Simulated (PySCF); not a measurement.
# C₃H₇NO₂: NMR shifts at several levels of theory, part 2 of 2

PySCF 2.14.0. Atoms count from 0. Earlier steps stand in the parts before.

**8. NMR shieldings: LC-wPBE/pcSseg-1**

The job: settings as JSON, then the geometry in Å.

```
{"job": {"kind": "nmr", "xc": "LC-wPBE", "basis": "pcSseg-1", "pop": false}, "charge": 0, "multiplicity": 1}
C     -0.884266    -0.696468    -0.532429
C     -0.073310     0.524471    -0.914770
C      1.419875     0.264514    -0.989326
N     -0.303633     1.609335     0.113112
O     -0.672626     2.686401    -0.290226
O     -0.083197     1.324986     1.267775
H     -0.565744    -1.072376     0.449773
H     -1.959023    -0.467110    -0.491036
H     -0.731412    -1.487013    -1.281077
H     -0.440181     0.971664    -1.847896
H      1.623994    -0.488601    -1.763784
H      1.789682    -0.112532    -0.024944
H      1.970657     1.180776    -1.247044
```

Level: GIAO LC-wPBE/pcSseg-1 NMR shielding, non-relativistic, gas phase.

Standard output:

```text
coarse grid: 10832 points
cycle   1  E = -323.0697003640  dE =  1.293e+00  |g| = 1.260e+00  |ddm| = 3.077e+00
cycle   2  E = -322.8882117253  dE =  1.815e-01  |g| = 1.754e+00  |ddm| = 1.416e+00
cycle   3  E = -323.3561486934  dE = -4.679e-01  |g| = 5.960e-02  |ddm| = 7.929e-01
cycle   4  E = -323.3569852380  dE = -8.365e-04  |g| = 1.866e-02  |ddm| = 6.268e-02
cycle   5  E = -323.3570837543  dE = -9.852e-05  |g| = 5.912e-03  |ddm| = 2.085e-02
cycle   6  E = -323.3570941217  dE = -1.037e-05  |g| = 3.624e-03  |ddm| = 7.831e-03
cycle   7  E = -323.3570966858  dE = -2.564e-06  |g| = 1.814e-03  |ddm| = 3.430e-03
final grid: 104640 points
cycle   8  E = -323.4239453680  dE = -3.658e-05  |g| = 7.773e-03  |ddm| = 2.253e-02
cycle   9  E = -323.4239410429  dE =  4.325e-06  |g| = 1.004e-02  |ddm| = 9.665e-03
cycle  10  E = -323.4239566461  dE = -1.560e-05  |g| = 1.061e-03  |ddm| = 5.109e-03
cycle  11  E = -323.4239568383  dE = -1.923e-07  |g| = 4.315e-04  |ddm| = 7.894e-04
cycle  12  E = -323.4239568689  dE = -3.057e-08  |g| = 2.063e-04  |ddm| = 3.567e-04
cycle  13  E = -323.4239568769  dE = -8.019e-09  |g| = 2.238e-05  |ddm| = 1.334e-04
cycle  14  E = -323.4239568772  dE = -2.848e-10  |g| = 1.066e-05  |ddm| = 4.327e-05
converged SCF energy = -323.4239568772

GIAO shielding tensors (ppm)
atom      isotropic    diamagn.    paramagn.     s11        s22        s33       span
  0 C      167.676     247.481     -79.804    153.362    161.471    188.196     34.834
  1 C      108.559     247.935    -139.376     73.751     81.975    169.950     96.199
  2 C      166.560     246.634     -80.074    152.335    158.645    188.701     36.367
  3 N     -164.549     313.863    -478.411   -285.580   -269.984     61.917    347.497
  4 O     -338.708     397.920    -736.628   -730.134   -426.226    140.235    870.368
  5 O     -295.258     400.726    -695.984   -669.019   -431.096    214.342    883.362
  6 H       29.468      29.896      -0.428     25.886     28.129     34.388      8.502
  7 H       29.848      29.281       0.567     25.619     27.450     36.475     10.855
  8 H       30.356      29.607       0.749     26.605     28.058     36.405      9.800
  9 H       27.256      31.150      -3.894     25.288     25.984     30.496      5.208
 10 H       30.277      28.879       1.398     26.610     27.872     36.350      9.740
 11 H       29.638      29.314       0.324     25.928     28.558     34.428      8.500
 12 H       29.739      28.260       1.478     25.502     27.523     36.190     10.688
```

Wall time 26 s (1 thread of Arm Neoverse V1, shared host); peak memory 0.66 GiB.

Key values: δ C1 80.0, C0 21.4, N3 432.3, O4 655.7, H9 4.07, H6 1.44 ppm (means over like atoms).

**9. Run by run: NMR shifts**

Shifts (ppm), means over like atoms, with basis size and wall time:

```
               run    C1    C0    H9    H6     N3     O4  functions  time
     WP04/pcSseg-1  85.1  23.7  4.14  1.49  426.8  673.9        137  18 s
    B97-2/pcSseg-1  79.4  22.6  4.15  1.46  418.7  647.8        137  16 s
BHandHLYP/pcSseg-1  80.4  22.2  4.16  1.48  465.1  680.3        137  14 s
CAM-B3LYP/pcSseg-1  82.3  22.4  4.16  1.46  445.3  670.7        137  17 s
  wB97X-D/pcSseg-1  80.8  22.6  4.12  1.46  434.1  661.2        137  19 s
  LC-wPBE/pcSseg-1  80.0  21.4  4.07  1.44  432.3  655.7        137  26 s
          measured  78.8  20.8  4.44  1.53      –      –          –     –
```

Measured: solution, not stated per compound (mostly CDCl3 or CCl4); Pretsch, Buehlmann, Badertscher, Structure Determination of Organic Compounds, 4th ed. (2009).

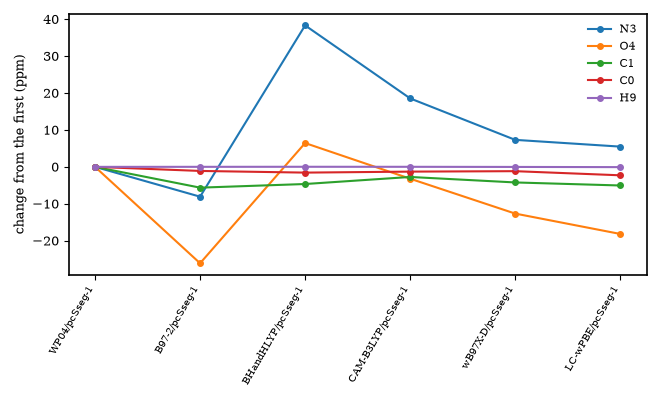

How five of the tabulated atoms move from run to run.

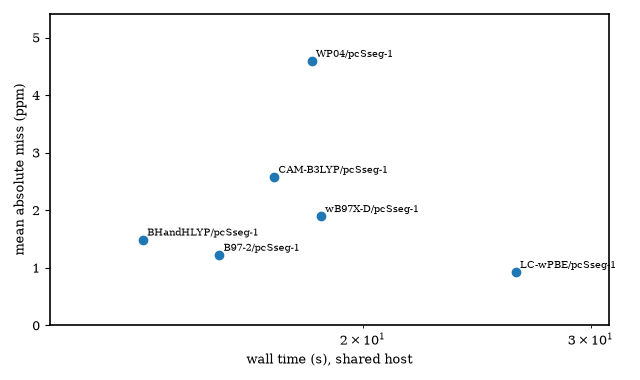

Cost against miss for the 2 measured ¹³C shifts.

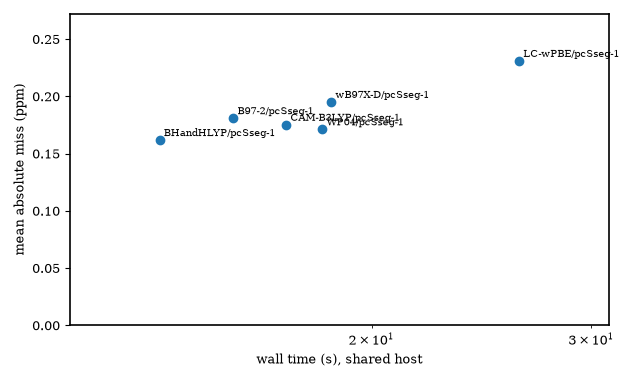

Cost against miss for the 2 measured ¹H shifts.

**10. Summary of results**

This closing draws on all 2 parts.

| quantity | value |
| --- | --- |
| point group | C1 |
| rotational constants (main isotopes) | 5.19, 2.96, 2.71 GHz |
| ¹³C shifts against TMS (WP04/pcSseg-1, means over atoms taken as alike) | 85.1, 23.7 ppm |
| ¹H shifts against TMS (WP04/pcSseg-1, means over atoms taken as alike) | 4.14, 1.49 ppm |
| ¹⁵N shifts against NH3 (WP04/pcSseg-1) | 426.8 ppm |
| ¹⁷O shifts against H2O (WP04/pcSseg-1, means over atoms taken as alike) | 673.9 ppm |
| measured, and computed on the same scale | C1 δ 78.8, 85.1; C0 δ 20.8, 23.7; H9 δ 4.44, 4.14; H6 δ 1.53, 1.49 ppm |
| range of the shift of N3 | 418.7 to 465.1 ppm |

Single values in the summary come from the first run of each kind that ended normally (WP04/pcSseg-1), which need not be the best level. Over 6 steps the energy fell by 0.141 eV; of the close pairs, C0–H8 changed most, 1.050 to 1.099 Å. No frequency check was run at this level, so the end point may be a saddle. C1 (sp3 CH bonded to N) lies farthest downfield among carbon, at 85.1 ppm; pulled downfield by the heteroatom. H9 (hydrogen on an sp3 CH bonded to N) lies farthest downfield among hydrogen, at 4.14 ppm; its carbon carries N, an electronegative neighbour. At WP04/pcSseg-1: The largest span, 902 ppm, is at O4, O5, where the paramagnetic term is -757 ppm. Against the measured ¹³C shifts the unscaled results are off by 4.6 ppm on average (signed mean +4.6, 2 signals). Against the measured ¹H shifts the unscaled results are off by 0.17 ppm on average (signed mean -0.17, 2 signals). Vibration, temperature and solvent are missing from the calculation, and it holds one conformer, so part of the miss against the measured shifts is not the functional's. In ppm, N3 moves most: its shift spreads over 46.4 ppm, from 418.7 (B97-2/pcSseg-1) to 465.1 (BHandHLYP/pcSseg-1). For the 2 measured ¹³C shifts, LC-wPBE/pcSseg-1 misses least (0.93 ppm, 26 s) and WP04/pcSseg-1 most (4.59 ppm, 18 s); the quickest, BHandHLYP/pcSseg-1, misses by 1.49 ppm in 14 s. For the 2 measured ¹H shifts, BHandHLYP/pcSseg-1 misses least (0.16 ppm, 14 s) and LC-wPBE/pcSseg-1 most (0.23 ppm, 26 s). One molecule ranks no method: errors cancel, and vibration and temperature are missing from all runs.
